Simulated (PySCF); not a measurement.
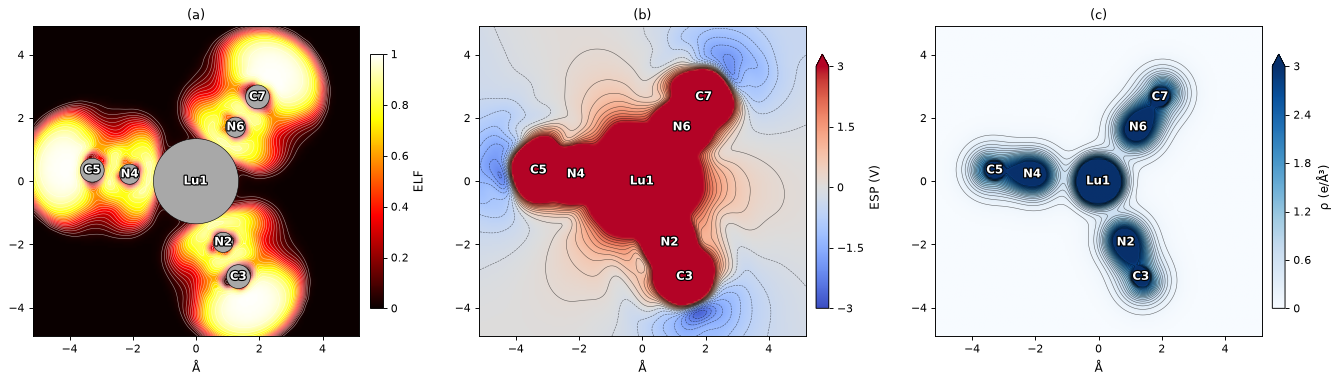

The picture shows: C3LuN3 (Lu(NC)3). (a) electron localisation function; (b) molecular electrostatic potential; (c) electron density on the molecular plane. Grey discs cover the atomic cores in the ELF map.

All numbers below come from PySCF 2.14.0, RKS PBE0, Lu def2-SVP with ECP28, N def2-SVP, C def2-SVP; non-relativistic Hamiltonian with scalar-relativistic core potentials where named; density fitting.

The calculation's input:

```
mol = gto.M(atom='''
Lu    -0.00000     0.00000     0.00000
N      2.11445    -0.00001    -0.00000
C      3.30131    -0.00002    -0.00000
N     -1.05721     1.83118    -0.00000
C     -1.65064     2.85903    -0.00000
N     -1.05724    -1.83116     0.00000
C     -1.65068    -2.85901     0.00000''',
    basis={'Lu': 'def2-SVP', 'N': 'def2-SVP', 'C': 'def2-SVP'},
    ecp={'Lu': 'def2-SVP'},
    charge=0, spin=0)
mf = dft.RKS(mol, xc='PBE0')
mf.grids.atom_grid = (75, 302)  # f atoms: at least (60, 302), unpruned
mf = mf.density_fit()  # Lu def2-universal-JKFIT, N def2-universal-JKFIT, C def2-universal-JKFIT
mf.conv_tol = 1e-09; mf.max_cycle = 55
mf.kernel(dm0)
```

Run with:

```sh
OMP_NUM_THREADS=4 python run.py
```

### Read the bonding off the picture.

Atoms in the plane: Lu, N and C. C–N (1.19 Å): ρ at the midpoint is about 3.4 e/Å³; the ELF peaks at about 0.90 between the atoms: a short, multiple covalent bond. Lu–N (2.11 Å): the density is about 0.66 e/Å³ at the midpoint; the ELF peaks at about 0.90 in the valence shell of N, 0.7 Å from its nucleus, and is about 0.25 at the midpoint. The ELF also peaks beside C3, C5 and C7, away from the bonds: lone-pair regions. Outside the dense part of the molecule the potential is most negative (−2.7 V) near C3, C5 and C7.

Run time: the PySCF run behind this (7 atoms in its input) took 28 s on 4 threads of Arm Neoverse V2. The host was shared, so the time is rough.
